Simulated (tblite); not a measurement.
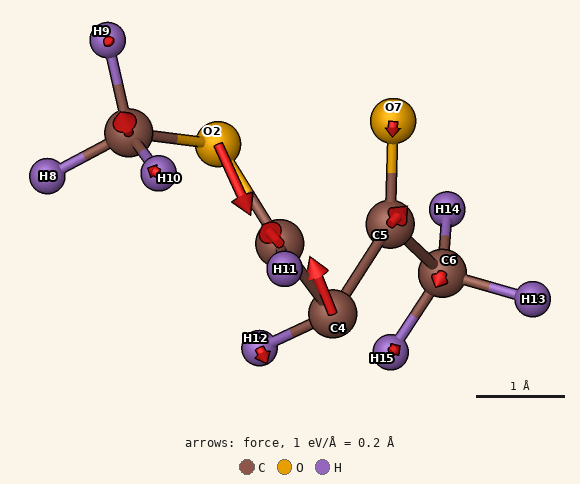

Starting geometry of C5H8O2 (charge +1, multiplicity 2) with the computed forces as red arrows. A ball-and-stick model, seen from a free direction.

These are results of GFN2-xTB geometry optimisation, gas phase in tblite 0.8.0, not measurements. 

### What follows when this structure is relaxed?

It isn't relaxed: the largest force vector, on an O atom, is 4.59 eV/Å. The final displacements have little in common with the starting forces (cosine between the two patterns 0.22). An H atom moves most after the best rigid fit: 1.45 Å. By element the largest moves are H 1.45 Å, O 0.74 Å, C 0.43 Å. Some distances before and after: C–C 1.487 → 1.367 Å, C–O 1.367 → 1.291 Å, C–C 1.518 → 1.471 Å, C–O 1.383 → 1.407 Å. Among the angles between lasting bonds that change: C–C–H 106.1° → 122.1°, C–C–H 104.5° → 120.1°, C–O–C 108.1° → 122.4°. Among other motions, groups turn about C–O by about 45°, C–C by about 25°. After 81 geometry steps the energy has fallen by 57.5 kcal/mol.

Time and hardware: the GFN2-xTB geometry optimisation behind this (15 atoms in its input) took 0.4 s (wall time) on one thread of Arm Neoverse V2, with a peak memory of 0.18 GiB. The host was shared with other jobs.
